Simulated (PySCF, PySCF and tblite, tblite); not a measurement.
# 3-chloro-1,2,4-triazole (C₂H₂ClN₃): a path driven as a shift of bonds, and NMR exchange

How fast is a shift of bonds in 3-chloro-1,2,4-triazole (C₂H₂ClN₃) (`Clc1ncn[nH]1`), and when do the exchanging lines merge?

Programs: PySCF 2.14.0 with density-fitted response routines of our own, and tblite 0.8.0. All values are computed, except where a source is named. Atoms count from 0 throughout.

## Step 1: The molecule as given

8 atoms, charge 0, multiplicity 1; geometry from: force field or distance geometry start.

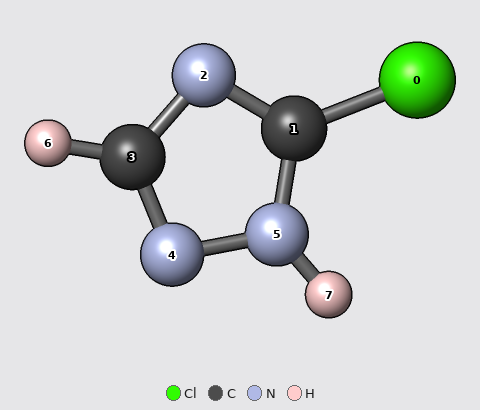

The starting geometry (chlorine green, carbon dark grey, nitrogen light blue, hydrogen pink), atoms numbered.

## Step 2: GFN2-xTB relaxation, start minimum

Job settings and geometry (Å):

```
{"job": {"xc": "GFN2-xTB", "basis": "xTB", "kind": "relax"}, "charge": 0, "multiplicity": 1}
Cl    -3.639700    -0.451000     0.592000
C     -1.998700    -0.194500     0.345100
N     -1.042100    -0.049100     1.249200
C      0.055700     0.121700     0.449800
N     -0.160000     0.064800    -0.855300
N     -1.495100    -0.137200    -0.903100
H      1.051100     0.273100     0.856200
H     -1.963700    -0.214900    -1.783900
```

On the command line:

```
$ OMP_NUM_THREADS=1 python ens_run.py task.json out
```

One launch serves the whole session.

What it wrote:

```text
step      E/eV     max force
  0    -506.36217    1.639
  1    -506.40832    0.403
  2    -506.41161    0.154
  3    -506.41263    0.143
  4    -506.41461    0.108
  5    -506.41566    0.092
  6    -506.41646    0.082
  7    -506.41717    0.074
  8    -506.41751    0.050
  9    -506.41763    0.033
 10    -506.41769    0.022
 11    -506.41774    0.019
 12    -506.41776    0.011
 13    -506.41777    0.009
 14    -506.41777    0.008
 15    -506.41778    0.007
 16    -506.41778    0.004
 17    -506.41778    0.001
```

The energy fell by 0.056 eV, and the atoms moved 0.03 Å (root mean square).

## Step 3: Relaxed scan, to the middle

Job settings and geometry (Å):

```
{"job": {"xc": "GFN2-xTB", "basis": "xTB", "coordinate": [["d", [7, 5], 1], ["d", [7, 4], -1]], "kind": "drive"}, "charge": 0, "multiplicity": 1}
Cl    -3.634844    -0.448217     0.639080
C     -1.996544    -0.199926     0.333750
N     -1.042922    -0.044507     1.216512
C      0.060058     0.116863     0.453088
N     -0.167541     0.068616    -0.834790
N     -1.488564    -0.134767    -0.919321
H      1.032351     0.270293     0.871226
H     -1.954540    -0.215367    -1.809572
```

What it wrote:

```text
point  coordinate     E/eV
  0     -0.929     -506.34819
  1     -0.802     -506.14002
  2     -0.662     -505.79375
  3     -0.496     -505.30758
  4     -0.277     -504.73738
  5      0.006     -504.45065
```

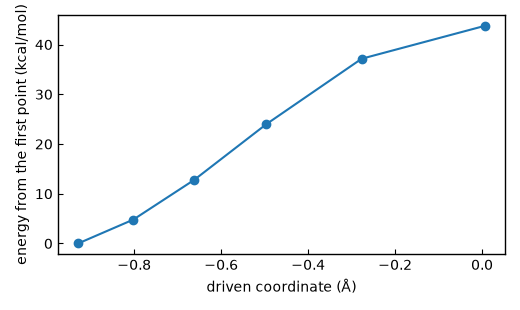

Energy along the scan.

## Step 4: Relaxed scan, from the middle, back

Job settings and geometry (Å):

```
{"job": {"xc": "GFN2-xTB", "basis": "xTB", "coordinate": [["d", [7, 5], 1], ["d", [7, 4], -1]], "kind": "drive"}, "charge": 0, "multiplicity": 1}
Cl    -3.677141    -0.456040     0.950468
C     -2.106671    -0.217768     0.406433
N     -1.049885    -0.052000     1.193000
C     -0.029930     0.101266     0.364533
N     -0.412082     0.037195    -0.905322
N     -1.775840    -0.172381    -0.886155
H      0.982028     0.258300     0.671616
H     -1.102060    -0.074089    -1.891513
```

What it wrote:

```text
point  coordinate     E/eV
  0     -0.203     -504.60388
  1     -0.391     -505.00986
  2     -0.538     -505.43177
  3     -0.660     -505.78808
  4     -0.767     -506.06323
  5     -0.866     -506.26033
  6     -0.959     -506.37853
  7     -1.047     -506.41767
```

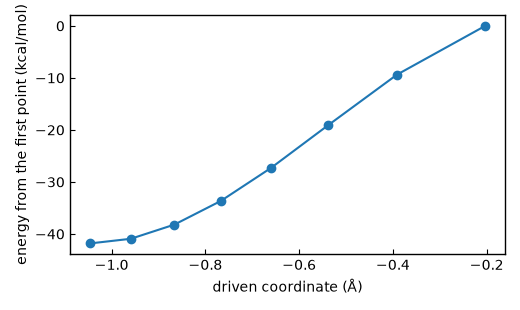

Energy along the scan.

## Step 5: Relaxed scan, from the middle, on

job is that of step 4.

What it wrote:

```text
point  coordinate     E/eV
  0      0.227     -504.67093
  1      0.404     -505.08699
  2      0.544     -505.49537
  3      0.662     -505.83344
  4      0.767     -506.09399
  5      0.864     -506.27731
  6      0.955     -506.38348
  7      1.042     -506.41268
```

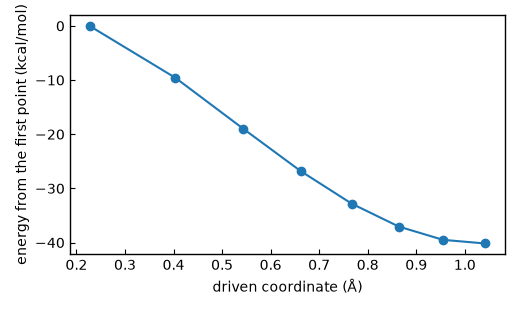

Energy along the scan.

## Step 6: Nudged elastic band, leg 1

Job settings and geometry (Å):

```
{"job": {"xc": "GFN2-xTB", "basis": "xTB", "kind": "neb"}, "charge": 0, "multiplicity": 1}
Cl    -3.620526    -0.462069     0.642041
C     -1.985278    -0.205266     0.327386
N     -1.025549    -0.058782     1.205062
C      0.071180     0.115795     0.435600
N     -0.165828     0.083778    -0.851071
N     -1.486873    -0.122413    -0.928518
H      1.046318     0.266149     0.848018
H     -1.959383    -0.192313    -1.816291
```

What it wrote:

```text
image   E - E0 / eV
  0       0.0000
  1       0.2417
  2       1.1196
  3       1.9678
  4       1.1850
  5       0.2632
  6       0.0045
```

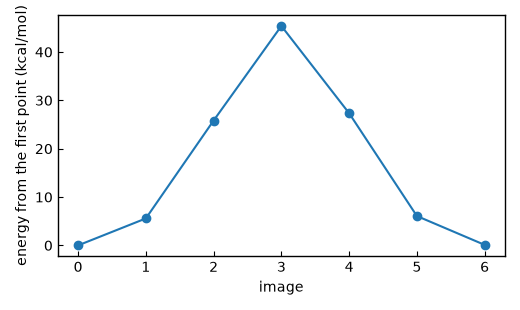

Energy along the band.

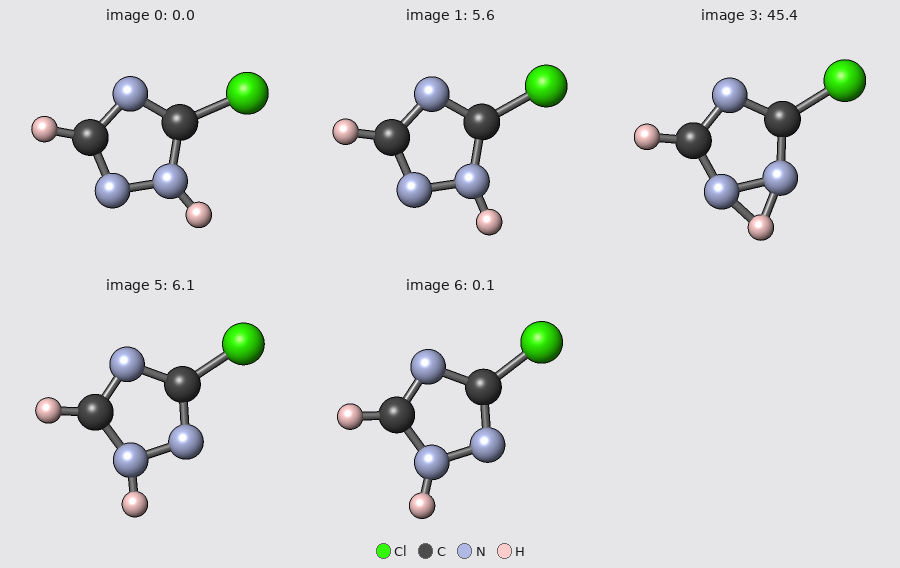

Images along the band, with energies in kcal/mol.

## Step 7: Saddle search, leg 1

Job settings and geometry (Å):

```
{"job": {"xc": "GFN2-xTB", "basis": "xTB", "kind": "saddle"}, "charge": 0, "multiplicity": 1}
Cl    -2.523042    -0.400507     0.972122
C     -0.958626    -0.149202     0.418065
N      0.099025     0.012380     1.203337
C      1.117626     0.173019     0.374021
N      0.733644     0.119497    -0.895716
N     -0.630724    -0.092047    -0.874794
H      2.129720     0.326768     0.683119
H      0.032377     0.010090    -1.880153
```

What it wrote:

```text
step      E/eV     max force
  0    -504.44999   0.0295
  1    -504.45004   0.0010
  2    -504.41696   0.8909
  3    -504.45141   0.1016
  4    -504.45185   0.0110
  5    -504.45194   0.0081
  6    -504.45198   0.0112
  7    -504.45199   0.0014
lowest wavenumbers (cm-1): -1700.8 165.0 254.8 291.2 482.1 648.0
```

Point group C1; 1 imaginary mode, 1701i cm⁻¹, carried by H7. Steps downhill from it reached both ends.

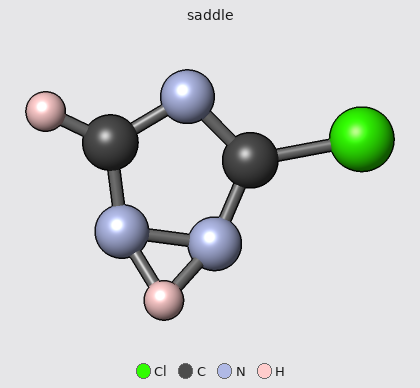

The saddle point.

## Step 8: DFT refinement, start: B3LYP-D3(BJ)/def2-SVP

Job settings and geometry (Å):

```
{"job": {"xc": "B3LYP", "basis": "def2-SVP", "kind": "refine"}, "charge": 0, "multiplicity": 1}
Cl    -3.634844    -0.448217     0.639080
C     -1.996544    -0.199926     0.333750
N     -1.042922    -0.044507     1.216512
C      0.060058     0.116863     0.453088
N     -0.167541     0.068616    -0.834790
N     -1.488564    -0.134767    -0.919321
H      1.032351     0.270293     0.871226
H     -1.954540    -0.215367    -1.809572
```

What it wrote:

```text
step      E/eV     max force
  0    -19090.05429   1.3718
  1    -19090.09429   0.2037
  2    -19090.09529   0.0154
  3    -19090.09530   0.0050
```

Run time: 17 s. Hardware: 1 thread of Intel Xeon Platinum 8375C at 2.90GHz, shared host; peak memory 0.51 GiB.

Gain 0.041 eV; displacement 0.02 Å root mean square.

DFT refinement, saddle of leg 1: B3LYP-D3(BJ)/def2-SVP:

Job settings and geometry (Å):

```
{"job": {"xc": "B3LYP", "basis": "def2-SVP", "kind": "refine"}, "charge": 0, "multiplicity": 1}
Cl    -2.523748    -0.387850     0.957414
C     -0.955168    -0.151680     0.407188
N      0.101235     0.009332     1.195853
C      1.113760     0.190419     0.361297
N      0.743775     0.094913    -0.909104
N     -0.629812    -0.134337    -0.886847
H      2.122725     0.362552     0.672511
H     -0.026091     0.360982    -1.800889
```

What it wrote:

```text
step      E/eV     max force
  0    -19087.47596   1.0422
  1    -19087.63704   0.5359
  2    -19087.70757   0.4000
  3    -19087.73867   0.3726
  4    -19087.74367   0.0712
  5    -19087.74323   0.0872
  6    -19087.74411   0.0122
```

It took 31 s on 1 thread of Intel Xeon Platinum 8375C at 2.90GHz, shared host; peak memory 0.51 GiB.

The energy fell by 0.268 eV, and the atoms moved 0.15 Å (root mean square).

**DFT refinement, end: B3LYP-D3(BJ)/def2-SVP**

Job settings and geometry (Å):

```
{"job": {"xc": "B3LYP", "basis": "def2-SVP", "kind": "refine"}, "charge": 0, "multiplicity": 1}
Cl    -3.682921    -0.467895     1.190384
C     -2.185176    -0.234426     0.469187
N     -1.049617    -0.061877     1.181116
C     -0.133329     0.082509     0.258152
N     -0.693120     0.000477    -0.961701
N     -2.011092    -0.202968    -0.835325
H      0.908904     0.242184     0.439208
H     -0.279589     0.066876    -1.878793
```

What it wrote:

```text
step      E/eV     max force
  0    -19090.05053   1.0833
  1    -19090.09642   0.2827
  2    -19090.09772   0.0205
  3    -19090.09774   0.0044
```

Run time: 16 s. Hardware: 1 thread of Intel Xeon Platinum 8375C at 2.90GHz, shared host; peak memory 0.5 GiB.

Gain 0.047 eV; displacement 0.02 Å root mean square.

(Continued in part 2 of 2.)
